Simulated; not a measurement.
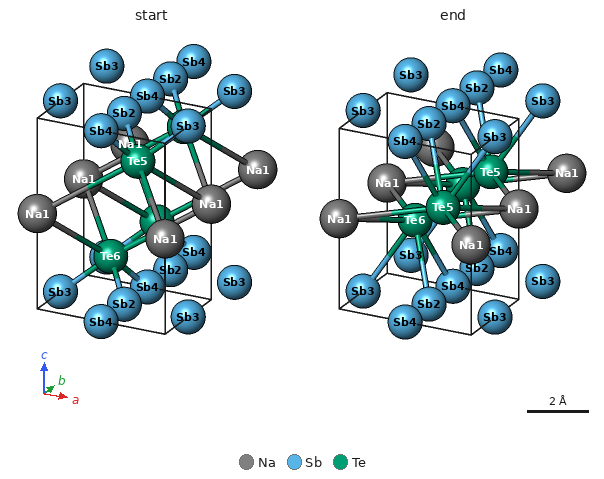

The structure of solid NaSb3Te2 (built on the CsCu3O2-164 type type) before (left) and after (right) a relaxation, at one scale.

Style: ball-and-stick. Shown: the cell of the calculation, repeated 1 × 2 × 1 with one cell outlined, slightly off an axis.

The calculation used an electronic-structure code, DFT, PBEsol, plane waves, PAW. (plane-wave cutoff 420 eV; k-point mesh 6 × 6 × 4; occupations fermi dirac; smearing width 0.03 eV; no spin polarisation; cell and atoms relaxed; force threshold 0.01 eV/Å; at most 120 steps)

Question: Summarise the run.

Answer: The energy falls by 4942 meV per atom in 12 accepted moves (14 points after the start). The largest force component goes from 31 to 0.0024 eV/Å. The pressure goes from 64.26 to −0.03 GPa. The line search rejected the trial step at point 11 of the run. The SCF was repeated once at an unchanged geometry on a basis and grid sized afresh for the cell, which shifted the energy by less than 0.05 meV per atom at most. The largest moves relative to the cell, 1.27 Å, are those of Te5 and Te6. Te5 goes along −c. Sb and Na stay in place. The volume changes by +0.7 %, with a = b 5.971 → 6.160 Å (+3.2 %), c 6.449 → 6.101 Å (−5.4 %). Among the contacts that change: Sb2–Te5 2.148 → 3.056 Å, Na1–Te5 3.957 → 3.601 Å. Among the angles between lasting bonds that change: Sb2–Te6–Sb3 88.0° → 60.5°. The space group stays P-3m1 (No. 164). Cost: 4.1 min on 2 threads of Intel(R) Xeon(R) Processor @ 2.50GHz (Skylake/Cascade Lake) (shared host), peak memory 0.64 GiB.

Limits of the set-up: layers or molecules are held without a dispersion correction, so their spacing is unreliable.
